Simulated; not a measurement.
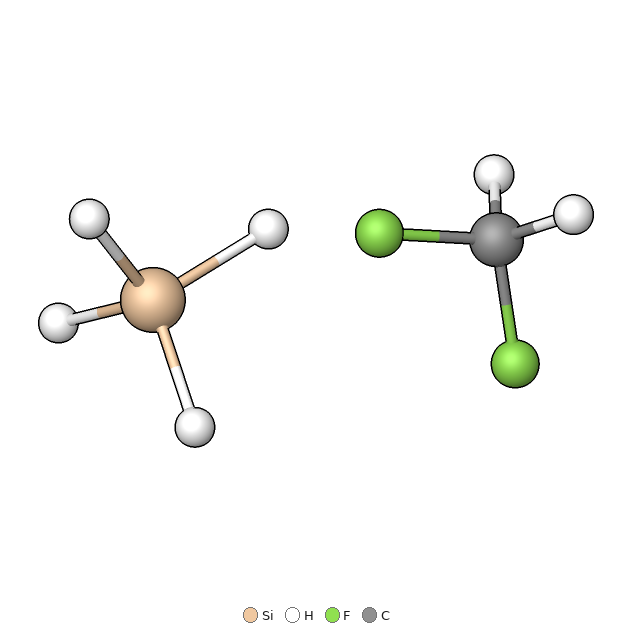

Harmonic vibrations computed with RKS PBE0-D4/def2-TZVP at a stationary point of the same level.

Question: Is this a minimum or a saddle point?

Answer: A minimum: no imaginary frequency, and the lowest mode lies at 27 cm⁻¹.

Question: List the wavenumbers.

Answer: 24 modes: 27, 34, 55, 64, 100, 142, 536, 904, 907, 909, 967, 970, 1119, 1143, 1187, 1276, 1459, 1528, 2231, 2235, 2247, 2256, 3061, 3132 cm⁻¹.

The PBE0-D4/def2-TZVP vibrational analysis behind this (10 atoms in its input) took 52 s (wall time) on 4 threads of Intel Xeon Platinum 8581C. The host was shared, so the time is rough. The program was a development build.
